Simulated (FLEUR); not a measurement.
**2 ML Fe on Pt(111), 3 substrate layers: from one collinear state to anisotropy**

One state of 2 ML Fe on Pt(111), 3 substrate layers is converged without symmetry. Force theorems then give its anisotropy.

Program: FLEUR MaX-R8.1. Level of theory: PBE; all-electron FLAPW film, Dirac cores, scalar-relativistic bands. Results are calculated unless marked as measured.

## (1) The structure

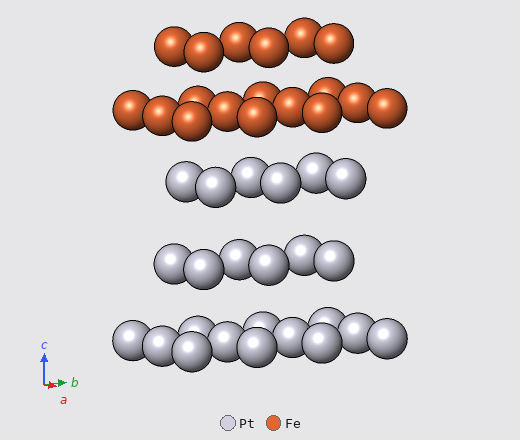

The starting structure, seen from the side, with the c axis up (platinum light grey, iron orange). 2×3×1 cells are drawn. Some periodic images of atoms are drawn too.

The cell holds 5 atoms: 3 Pt and 2 Fe. Cell: a = 2.773 Å, b = 2.773 Å, c = 22.505 Å, α = 90.0°, β = 90.0°, γ = 120.0°. Pseudomorphic film, hard-sphere layer spacings, unrelaxed. Vacuum lies along c.

Structure file:

```xyz
5
Lattice="2.7731 0.0000 0.0000 -1.3865 2.4016 0.0000 0.0000 0.0000 22.5046" Properties=species:S:1:pos:R:3
Pt    0.0000    0.0000    7.0000
Pt    1.3866    0.8005    9.2642
Pt    0.0000    1.6011   11.5284
Fe    0.0000    0.0000   13.6106
Fe    1.3866    0.8005   15.5046
```

## (2) Reference state

The force theorems are single passes in this state's potential, so it has to be converged first.

No symmetry is used, so that later steps may turn the spins freely; k and −k are joined. FLEUR takes the sheet as a true film: the images along c are dropped, heights are typed in bohr, and the vacuum on both sides is semi-infinite. inpgen writes inp.xml from crystal.txt; cutoffs, mixing, functional, smearing and local orbitals are then set in the file. The k list scf (kpts.xml, not shown) is a Γ-centred 10×10×1 mesh; where the ranks do not divide the number of points, some are split in two of half the weight.

inp.xml reads:

```
<?xml version="1.0" encoding="UTF-8" standalone="no"?>
<fleurInput fleurInputVersion="0.39">
   <comment>
      Fe2Pt3
   </comment>
   <calculationSetup>
      <cutoffs Kmax="3.68" Gmax="11.0" GmaxXC="11.0" numbands="0"/>
      <scfLoop itmax="150" minDistance="0.00002" maxIterBroyd="15" imix="Anderson" alpha="0.03" precondParam="0.0" spinf="2.0" sdNocoIR="T"/>
      <coreElectrons ctail="F" frcor="F" kcrel="0" coretail_lmax="0"/>
      <xcFunctional name="pbe" relativisticCorrections="F"/>
      <magnetism jspins="2" l_noco="F" l_ss="F">
         <qss>0.0 0.0 0.0</qss>
         <mtNocoParams l_mperp="F" l_mtNocoPot="F" l_relaxSQA="F" mag_mixing_scheme="0" mix_RelaxWeightOffD="1.0" l_constrained="F" mix_constr="1.0"/>
         <sourceFreeMag l_sourceFree="F" l_scaleMag="F" mag_scale="1.0"/>
      </magnetism>
      <soc l_soc="F" theta="0.0" phi="0.0" spav="F"/>
      <expertModes spex="0" secvar="F"/>
      <geometryOptimization l_f="F" forcealpha="1.0" forcemix="BFGS" epsdisp="0.00001" epsforce="0.00001"/>
      <ldaU l_linMix="F" mixParam="0.05" spinf="1.0"/>
   </calculationSetup>
   <cell>
      <bzIntegration valenceElectrons="80.0" mode="hist" fermiSmearingEnergy="0.00183747">
         <kPointListSelection listName="scf"/>
         <xi:include xmlns:xi="http://www.w3.org/2001/XInclude" href="kpts.xml"> </xi:include>
      </bzIntegration>
      <xi:include xmlns:xi="http://www.w3.org/2001/XInclude" href="sym.xml"> </xi:include>
      <filmLattice scale="1.0" dVac="21.85" dTilda="24.35">
         <bravaisMatrixFilm>
            <row-1>    5.2403994645954279     0.0000000119619664</row-1>
            <row-2>   -2.6201997426439645     4.5383190563311446</row-2>
         </bravaisMatrixFilm>
         <vacuumEnergyParameters vacuum="1" spinUp="-.25" spinDown="-.25"/>
         <vacuumEnergyParameters vacuum="2" spinUp="-.25" spinDown="-.25"/>
      </filmLattice>
   </cell>
   <atomSpecies>
      <species name="Platinum (Pt)" element="Pt" atomicNumber="78">
         <mtSphere radius="2.49" gridPoints="823" logIncrement="0.016"/>
         <atomicCutoffs lmax="10" lnonsphr="8"/>
         <electronConfig flipSpins="F">
            <coreConfig>(1s1/2) (2s1/2) (2p1/2) (2p3/2) (3s1/2) (3p1/2) (3p3/2) (4s1/2) (3d3/2) (3d5/2) (4p1/2) (4p3/2) (5s1/2) (4d3/2) (4d5/2) (4f5/2) (4f7/2)</coreConfig>
            <valenceConfig>(5p1/2) (5p3/2) (6s1/2) (5d3/2) (5d5/2)</valenceConfig>
            <stateOccupation state="(6s1/2)" spinUp="0.500000" spinDown="0.500000"/>
            <stateOccupation state="(5d3/2)" spinUp="1.800000" spinDown="1.800000"/>
            <stateOccupation state="(5d5/2)" spinUp="2.700000" spinDown="2.700000"/>
         </electronConfig>
         <energyParameters s="6" p="6" d="5" f="5"/>
         <lo type="SCLO" l="1" n="5" eDeriv="0"/>
      </species>
      <species name="Iron (Fe) 2.800" element="Fe" atomicNumber="26">
         <mtSphere radius="2.23" gridPoints="737" logIncrement="0.016"/>
         <atomicCutoffs lmax="8" lnonsphr="6"/>
         <electronConfig flipSpins="F">
            <coreConfig>(1s1/2) (2s1/2) (2p1/2) (2p3/2)</coreConfig>
            <valenceConfig>(3s1/2) (3p1/2) (3p3/2) (4s1/2) (3d3/2) (3d5/2)</valenceConfig>
            <stateOccupation state="(3d3/2)" spinUp="1.4" spinDown="1.0"/>
            <stateOccupation state="(3d5/2)" spinUp="3.0" spinDown="0.6"/>
         </electronConfig>
         <energyParameters s="4" p="4" d="3" f="4"/>
         <lo type="SCLO" l="0" n="3" eDeriv="0"/>
         <lo type="SCLO" l="1" n="3" eDeriv="0"/>
      </species>
   </atomSpecies>
   <atomGroups>
      <atomGroup species="Platinum (Pt)">
         <filmPos label="                   1">.0000000000 .0000000000 -8.0356526676</filmPos>
         <force calculate="T" relaxXYZ="TTT"/>
         <nocoParams  alpha="0.0" beta="0.0"/>
      </atomGroup>
      <atomGroup species="Platinum (Pt)">
         <filmPos label="                   2">-1.000/3.000 1.000/3.000 -3.7569202354</filmPos>
         <force calculate="T" relaxXYZ="TTT"/>
         <nocoParams  alpha="0.0" beta="0.0"/>
      </atomGroup>
      <atomGroup species="Platinum (Pt)">
         <filmPos label="                   3">1.000/3.000 -1.000/3.000 .5217696694</filmPos>
         <force calculate="T" relaxXYZ="TTT"/>
         <nocoParams  alpha="0.0" beta="0.0"/>
      </atomGroup>
      <atomGroup species="Iron (Fe) 2.800">
         <filmPos label="                   4">.0000000000 .0000000000 4.4566248870</filmPos>
         <force calculate="T" relaxXYZ="TTT"/>
         <nocoParams  alpha="0.0" beta="0.0"/>
      </atomGroup>
      <atomGroup species="Iron (Fe) 2.800">
         <filmPos label="                   5">-1.000/3.000 1.000/3.000 8.0356526676</filmPos>
         <force calculate="T" relaxXYZ="TTT"/>
         <nocoParams  alpha="0.0" beta="0.0"/>
      </atomGroup>
   </atomGroups>
   <output dos="F" band="F" slice="F">
      <bandDOS minEnergy="-.5*Htr" maxEnergy="0.5*Htr" sigma="0.015" storeEVData="T"/>
      <plotting iplot="0" polar="F">
         <plot TwoD="T" vec1="  1.0  0.0  0.0" vec2="  0.0  1.0  0.0" vec3="  0.0  0.0  1.0" zero="  0.0  0.0 -0.5" file="plot"/>
      </plotting>
      <moessbauerParams electricFieldGradient="F" isomerShift="F" coreHyperfine="F" valenceHyperfine="F"/>
   </output>
</fleurInput>
```

crystal.txt reads:

```
Fe2Pt3
&input film=T cartesian=F /
2.77309997273  0.00000000633  0.00000000000
-1.38654999184  2.40157502045  0.00000000000
0.00000000000  0.00000000000  1.00000000000
1.8897261246
1.0 1.0 1.0

5
78 0.00000000000  0.00000000000  -8.03565266764
78 0.66666666667  0.33333333333  -3.75692023536
78 0.33333333333  0.66666666667  0.52176966944
26 0.00000000000  0.00000000000  4.45662488702 : 2.800
26 0.66666666667  0.33333333333  8.03565266764 : 2.800

&kpt div1=10 div2=10 div3=1 gamma=T /
```

Command:

```console
> OMP_NUM_THREADS=1 inpgen -f crystal.txt -nosym -noco > inpgen.log  # inp.xml is then edited as shown
> OMP_NUM_THREADS=1 mpirun -n 4 fleur_MPI > fleur.log
```

Log:

```text
Welcome to FLEUR        (www.flapw.de)
      MaX-Release 8.1          (www.max-centre.eu)

 ========== k-point set info ==========
 Selected k-point list: scf
 k-point list type: mesh
 0 x 0 x 0
 Number of k points: 52

 ------------Calculation Setup---------------------------
 Number of MPI-tasks      :            4
 Number of PE/node        :            4
 Number of OMP-threads    :            1
 k-points in parallel     :            4
 pe's per k-point         :            1
 No of k-point loops      :           13
 Eigenvalue solver        :       lapack
 Number of basis functions:          532
 Approximate size of matrices (H+S) per k-point:         0.008 GB
 --------------------------------------------------------
 Iteration:     1   Distance:      70.55691500 me/bohr^3
 Iteration:     2   Distance:     125.83074723 me/bohr^3
 Iteration:     3   Distance:      22.24584985 me/bohr^3
 Iteration:     4   Distance:      32.58833487 me/bohr^3
 Iteration:     5   Distance:      16.30910124 me/bohr^3
 Iteration:     6   Distance:      13.60922397 me/bohr^3
 Iteration:     7   Distance:      14.19183328 me/bohr^3
 Iteration:     8   Distance:      13.57591691 me/bohr^3
 Iteration:     9   Distance:       8.74336444 me/bohr^3
 Iteration:    10   Distance:      12.53005720 me/bohr^3
[... 55 iterations left out ...]
 Iteration:    66   Distance:       0.00032564 me/bohr^3
 Iteration:    67   Distance:       0.00011130 me/bohr^3
 Iteration:    68   Distance:       0.00011301 me/bohr^3
 Iteration:    69   Distance:       0.00009446 me/bohr^3
 Iteration:    70   Distance:       0.00005618 me/bohr^3
 Iteration:    71   Distance:       0.00004415 me/bohr^3
 Iteration:    72   Distance:       0.00026333 me/bohr^3
 Iteration:    73   Distance:       0.00004894 me/bohr^3
 Iteration:    74   Distance:       0.00002979 me/bohr^3
 Iteration:    75   Distance:       0.00001776 me/bohr^3

 ********************************************************************
 Run finished successfully
 Stop message:
   all done
 ********************************************************************

--- out.xml (last complete iteration) ---
<iteration numberForCurrentRun="   75" overallNumber="   75">
         [... left out ...]
         <bandgap value="0.0000000000" units="eV"/>
         <sumValenceSingleParticleEnergies value="-88.6721611911" units="Htr"/>
         <FermiEnergy value="-0.1561997291" units="Htr"/>
         <valenceDensity>
            <mtCharges spin="1">
               <mtCharge atomType="1" total="7.2013208" s="0.2418421" p="3.1376108" d="3.7933784" f="0.0218330"/>
               <mtCharge atomType="2" total="7.2742961" s="0.2358403" p="3.1784019" d="3.8197067" f="0.0313797"/>
               <mtCharge atomType="3" total="7.4103522" s="0.2513161" p="3.1853617" d="3.9349407" f="0.0299127"/>
               <mtCharge atomType="4" total="8.7253360" s="1.1622662" p="3.1359407" d="4.4135977" f="0.0105412"/>
               <mtCharge atomType="5" total="8.6847359" s="1.1656929" p="3.0929183" d="4.4185966" f="0.0057833"/>
            </mtCharges>
            <mtCharges spin="2">
               <mtCharge atomType="1" total="7.1956890" s="0.2430172" p="3.1380383" d="3.7863145" f="0.0216982"/>
               <mtCharge atomType="2" total="7.2383988" s="0.2385806" p="3.1794145" d="3.7805690" f="0.0310542"/>
               <mtCharge atomType="3" total="7.1370758" s="0.2587981" p="3.1952779" d="3.6467007" f="0.0285586"/>
               <mtCharge atomType="4" total="5.8701600" s="1.1629362" p="3.1512114" d="1.5450744" f="0.0087252"/>
               <mtCharge atomType="5" total="5.8220639" s="1.1659795" p="3.1063796" d="1.5443250" f="0.0045337"/>
            </mtCharges>
            <spinDependentCharge spin="1" total="43.0117853" interstitial="3.6139059" mtSpheres="39.2960410" vacuum1="0.0488611" vacuum2="0.0529773"/>
            <spinDependentCharge spin="2" total="36.9882150" interstitial="3.6346573" mtSpheres="33.2633876" vacuum1="0.0373239" vacuum2="0.0528463"/>
            <totalCharge value="80.0000002831"/>
         </valenceDensity>
         [... left out ...]
         <allElectronCharges>
            <spinDependentCharge spin="1" total="146.0117853" interstitial="3.6156379" mtSpheres="142.2943091" vacuum1="0.0488611" vacuum2="0.0529773"/>
            <spinDependentCharge spin="2" total="139.9882150" interstitial="3.6363907" mtSpheres="136.2616541" vacuum1="0.0373239" vacuum2="0.0528463"/>
            <totalCharge value="286.0000003030"/>
         </allElectronCharges>
         <magneticMomentsInMTSpheres units="muBohr">
            <globalMagMoment atomType="1" vec="0.00000   0.00000   0.00563"/>
            <localMagMoment atomType="1" vec="0.00000   0.00000   0.00563"/>
            <globalMagMoment atomType="2" vec="0.00000   0.00000   0.03590"/>
            <localMagMoment atomType="2" vec="0.00000   0.00000   0.03590"/>
            <globalMagMoment atomType="3" vec="0.00000   0.00000   0.27328"/>
            <localMagMoment atomType="3" vec="0.00000   0.00000   0.27328"/>
            <globalMagMoment atomType="4" vec="0.00000   0.00000   2.85518"/>
            <localMagMoment atomType="4" vec="0.00000   0.00000   2.85518"/>
            <globalMagMoment atomType="5" vec="0.00000   0.00000   2.86267"/>
            <localMagMoment atomType="5" vec="0.00000   0.00000   2.86267"/>
         </magneticMomentsInMTSpheres>
         <moessbauerParams unitsHFF="kG" unitsIS="e/bohr^3" unitsEFG="Htr/bohr^2">
         </moessbauerParams>
         <totalEnergy value="   -57885.7282428514" units="Htr">
            <sumOfEigenvalues value="   -35614.9818832007">
               <coreElectrons value="-35526.3097220096"/>
               <valenceElectrons value="-88.6721611911"/>
            </sumOfEigenvalues>
            <densityCoulombPotentialIntegral value="-99979.3489997299"/>
            <densityEffectivePotentialIntegral value="-101527.3897719862"/>
            <chargeDenXCDenIntegral value="-1183.8169440836"/>
            <FockExchangeEnergyValence value="0.0000000000"/>
            <FockExchangeEnergyCore value="0.0000000000"/>
            <atomTypeDependentContributions atomType="1">
               <electronNucleiInteractionDifferentMTs value="23173.7296941814"/>
               <MadelungTerm value="-19.0249330660"/>
            </atomTypeDependentContributions>
            <atomTypeDependentContributions atomType="2">
               <electronNucleiInteractionDifferentMTs value="23175.9356856262"/>
               <MadelungTerm value="-16.3325397275"/>
            </atomTypeDependentContributions>
            <atomTypeDependentContributions atomType="3">
               <electronNucleiInteractionDifferentMTs value="23176.4407715743"/>
               <MadelungTerm value="-15.5483074906"/>
            </atomTypeDependentContributions>
            <atomTypeDependentContributions atomType="4">
               <electronNucleiInteractionDifferentMTs value="1518.2813589095"/>
               <MadelungTerm value="-5.4994192057"/>
            </atomTypeDependentContributions>
            <atomTypeDependentContributions atomType="5">
               <electronNucleiInteractionDifferentMTs value="1517.7676656738"/>
               <MadelungTerm value="-6.0843122333"/>
            </atomTypeDependentContributions>
            <tkbTimesEntropy value="0.0024090848"/>
            <freeEnergy value="-57885.7306519362"/>
            <extrapolationTo0K value="-57885.7294473938"/>
         </totalEnergy>
         <densityConvergence units="me/bohr^3">
            <chargeDensity spin="1" distance="0.0000054010"/>
            <chargeDensity spin="2" distance="0.0000148178"/>
            <overallChargeDensity distance="0.0000134958"/>
            <spinDensity distance="0.0000177578"/>
         </densityConvergence>
      </iteration>
```

The job ended after 15 min (4 MPI ranks of Arm Neoverse V1, shared host; peak memory 1.3 GiB; 60 min of CPU time).

Spin moment in the muffin-tin sphere by atom:

| atom | spin moment in the muffin-tin sphere (μB) |
| --- | --- |
| Pt1 | 0.01 |
| Pt2 | 0.04 |
| Pt3 | 0.27 |
| Fe4 | 2.86 |
| Fe5 | 2.86 |

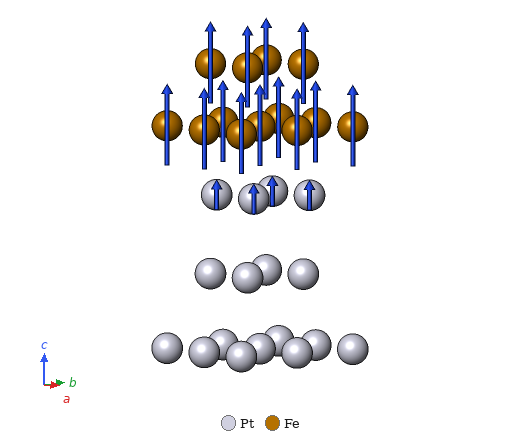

Spin moment in the muffin-tin sphere as arrows, the longest 2.86 μB. Up and down stand for the sign. Arrows give size and sign along the axis of quantisation, drawn up and down the page. Each arrow also spans its atom, so small moments look longer than they are. 2×2×1 cells are drawn. Some periodic images of atoms are drawn too.

Read from the output:

* free energy: -1575150.9749 eV
* program's band gap on this mesh (in a metal only a level spacing): 0 eV
* magnetization: 6.024 μB
* final state: ferromagnetic

After 75 cycles the largest moment stands at 2.86 μB.

## (3) Anisotropy by the force theorem, rung 1

Anisotropy is a small difference, so it is taken from sums over occupied states at a frozen potential, where most errors cancel.

One pass with spin–orbit coupling for each direction, from the saved density. The k list mae (kpts.xml, not shown) is a Γ-centred 17×17×1 mesh.

Changes to inp.xml since step 2:

```diff
@@ -6,4 +6,4 @@
    <calculationSetup>
-      <cutoffs Kmax="3.68" Gmax="11.0" GmaxXC="11.0" numbands="0"/>
-      <scfLoop itmax="150" minDistance="0.00002" maxIterBroyd="15" imix="Anderson" alpha="0.03" precondParam="0.0" spinf="2.0" sdNocoIR="T"/>
+      <cutoffs Kmax="3.68" Gmax="11.0" GmaxXC="11.0" numbands="160"/>
+      <scfLoop itmax="1" minDistance="0.00002" maxIterBroyd="15" imix="Anderson" alpha="0.03" precondParam="0.0" spinf="2.0" sdNocoIR="T"/>
       <coreElectrons ctail="F" frcor="F" kcrel="0" coretail_lmax="0"/>
@@ -15,3 +15,3 @@
       </magnetism>
-      <soc l_soc="F" theta="0.0" phi="0.0" spav="F"/>
+      <soc l_soc="T" theta="0.0" phi="0.0" spav="F"/>
       <expertModes spex="0" secvar="F"/>
@@ -22,3 +22,3 @@
       <bzIntegration valenceElectrons="80.0" mode="hist" fermiSmearingEnergy="0.00183747">
-         <kPointListSelection listName="scf"/>
+         <kPointListSelection listName="mae"/>
          <xi:include xmlns:xi="http://www.w3.org/2001/XInclude" href="kpts.xml"> </xi:include>
@@ -97,2 +97,5 @@
    </output>
+   <forceTheorem>
+      <MAE theta="0.0 1.5707963 1.5707963" phi="0.0 0.0 1.5707963"/>
+   </forceTheorem>
 </fleurInput>
```

Command:

```console
> OMP_NUM_THREADS=1 mpirun -n 4 fleur_MPI -warn_only > fleur.log
```

Log:

```text
[banner, memory and clock lines left out]
Welcome to FLEUR        (www.flapw.de)
      MaX-Release 8.1          (www.max-centre.eu)

 ========== k-point set info ==========
 Selected k-point list: mae
 k-point list type: mesh
 0 x 0 x 0
 Number of k points: 292

 [... set-up left out ...]
 ********************************************************************
 Run finished successfully
 Stop message:
   Forcetheorem MAE
 ********************************************************************

--- out.xml (force theorem) ---
<Forcetheorem_MAE Angles="3" units="Htr">
            <Angle theta="0.0000000" phi="0.0000000" ev-sum="-88.800185723"/>
            <Angle theta="1.5707963" phi="0.0000000" ev-sum="-88.800154372"/>
            <Angle theta="1.5707963" phi="1.5707963" ev-sum="-88.800154362"/>
         </Forcetheorem_MAE>
```

Elapsed: 4.4 min, on 4 MPI ranks; peak memory 2.2 GiB.

Anisotropy energies, by row:

| axis | x | y | z | band energy less the first axis' (meV a cell) |
| --- | --- | --- | --- | --- |
| z | 0 | 0 | 1 | 0 |
| x | 1 | 0 | 0 | 0.8531 |
| y | 0 | 1 | 0 | 0.8534 |

Shape anisotropy is not in these numbers.

## (4) Energy against the direction of the moments, rung 2

A second rung shows how far the first can be trusted.

The k list mae (kpts.xml, not shown) is a Γ-centred 27×27×1 mesh.

inp.xml is that of step 3.

Log:

```text
[banner, memory and clock lines left out]
Welcome to FLEUR        (www.flapw.de)
      MaX-Release 8.1          (www.max-centre.eu)

 ========== k-point set info ==========
 Selected k-point list: mae
 k-point list type: mesh
 0 x 0 x 0
 Number of k points: 732

 [... set-up left out ...]
 ********************************************************************
 Run finished successfully
 Stop message:
   Forcetheorem MAE
 ********************************************************************

--- out.xml (force theorem) ---
<Forcetheorem_MAE Angles="3" units="Htr">
            <Angle theta="0.0000000" phi="0.0000000" ev-sum="-88.800186918"/>
            <Angle theta="1.5707963" phi="0.0000000" ev-sum="-88.800173114"/>
            <Angle theta="1.5707963" phi="1.5707963" ev-sum="-88.800173082"/>
         </Forcetheorem_MAE>
```

The job ended after 11 min (4 MPI ranks; peak memory 4.5 GiB).

Anisotropy energies, by row:

| axis | x | y | z | band energy less the first axis' (meV a cell) |
| --- | --- | --- | --- | --- |
| z | 0 | 0 | 1 | 0 |
| x | 1 | 0 | 0 | 0.3756 |
| y | 0 | 1 | 0 | 0.3765 |

[end of part 1 of 2]

[Logs and program files are shortened in this print: banners, set-up blocks, solver, clock and traceback lines can be left out without a mark of their own.]

[Logs are printed without paths, hosts, clocks, repeated set-up lines and the standing remarks that a program may print on its own settings, such as how far it seeks lower states.]

[Hosts, paths, dates, database ids (printed as entryN), source tags and the programs' standing remarks are cut or masked in the printed files.]

[Where a cell is said to come from a database of computed structures, the database is the Materials Project.]
